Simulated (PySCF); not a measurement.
# Atomic calculation for Zn⁺

Zn⁺, configuration 1s2 2s2 2p6 3s2 3p6 3d9 4s2, multiplicity 2. Computed at this level: unrestricted r2SCAN0, dyall-av2z, non-relativistic, point nucleus (PySCF).

## Input
```python
from pyscf import gto, scf, dft, mp, cc
import basis_set_exchange as bse
mol = gto.M(atom="Zn 0 0 0", charge=1, spin=1, symmetry="D2h",
            basis=gto.basis.parse(bse.get_basis("dyall-av2z", elements=["Zn"], fmt="nwchem")))
mf = dft.UKS(mol, xc="HYB_MGGA_XC_R2SCAN0")
mf.irrep_nelec = {'Ag': (6, 5), 'B1g': (1, 1), 'B2g': (1, 1), 'B3g': (1, 1), 'B1u': (2, 2), 'B2u': (2, 2), 'B3u': (2, 2)}
mf.kernel()
```

The script is an equivalent of what the driver set up; the driver started from orbitals of its own, so the log can be shorter than this script's would be, and it computed the properties (radii, ⟨L²⟩, response) afterwards. It held the occupations shell by shell, which the script's counts by irreducible representation don't always enforce.

## The program's output (extracts)
```
damping factor = 0
level_shift factor = 0
DIIS = <class 'pyscf.scf.diis.CDIIS'>
diis_start_cycle = 1
diis_space = 10
diis_damp = 0
SCF conv_tol = 1e-09
SCF conv_tol_grad = None
number electrons alpha = 15  beta = 14
XC functionals = HYB_MGGA_XC_R2SCAN0
    M. Bursch, H. Neugebauer, S. Ehlert, and S. Grimme.,  J. Chem. Phys. 156, 134105 (2022)
cycle= 1 E= -1778.71075360892  delta_E= -0.0123  |g|= 0.0684  |ddm|= 0.203
cycle= 2 E= -1778.71047738142  delta_E= 0.000276  |g|= 0.0962  |ddm|= 0.0912
cycle= 3 E= -1778.71141941015  delta_E= -0.000942  |g|= 0.00344  |ddm|= 0.0181
cycle= 4 E= -1778.71142253798  delta_E= -3.13e-06  |g|= 0.000996  |ddm|= 0.00559
cycle= 5 E= -1778.71142277641  delta_E= -2.38e-07  |g|= 7.79e-05  |ddm|= 0.0024
cycle= 6 E= -1778.7114227796  delta_E= -3.19e-09  |g|= 1.05e-05  |ddm|= 0.000307
cycle= 7 E= -1778.71142277968  delta_E= -8.53e-11  |g|= 1.57e-06  |ddm|= 5.12e-05
converged SCF energy = -1778.71142277968  <S^2> = 0.750742  2S+1 = 2.0007419
```

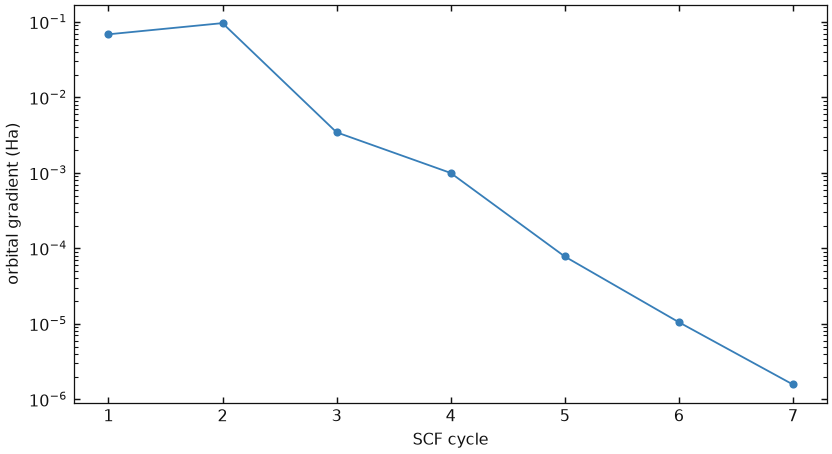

**Figure 1.** Convergence: orbital gradient against the SCF cycle. The residual falls almost steadily, with no more than small rises or pauses. It goes from 0.068 to 1.6×10⁻⁶ in 7 steps.

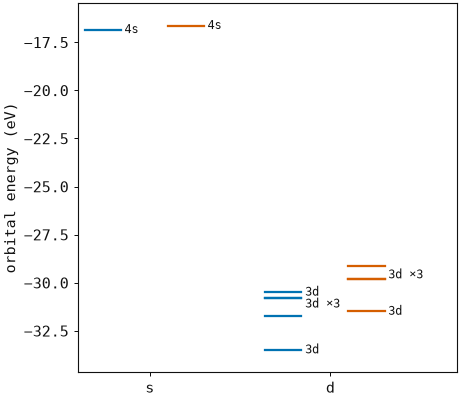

**Figure 2.** Orbital energies of the mean field, from the top down to −33.5 eV, by angular momentum, α spin at the left of each column and β at the right; ×n counts the orbitals under one label. Empty levels that the record names by l alone aren't drawn. The highest filled orbital is 4s β at −16.6 eV, the lowest empty one d β at −21.6 eV.

## Summary

| quantity | value |
| --- | --- |
| outcome | converged |
| total energy | −1778.7114 hartree |
| kinetic energy | 1777.4446 hartree |
| ⟨S²⟩ | 0.751 |
| ⟨L²⟩ | 6.01 |
| SCF iterations | 7 |
| hardware | 1 CPU thread, shared host |
| CPU time | 6.2 s (integrals apart) |

## Remarks

The driver held the occupations shell by shell, and empty d levels lie below the filled 4s. The script shown fixes the counts by irreducible representation only, so by itself it can fall to another configuration. This is not the ground configuration of the species.
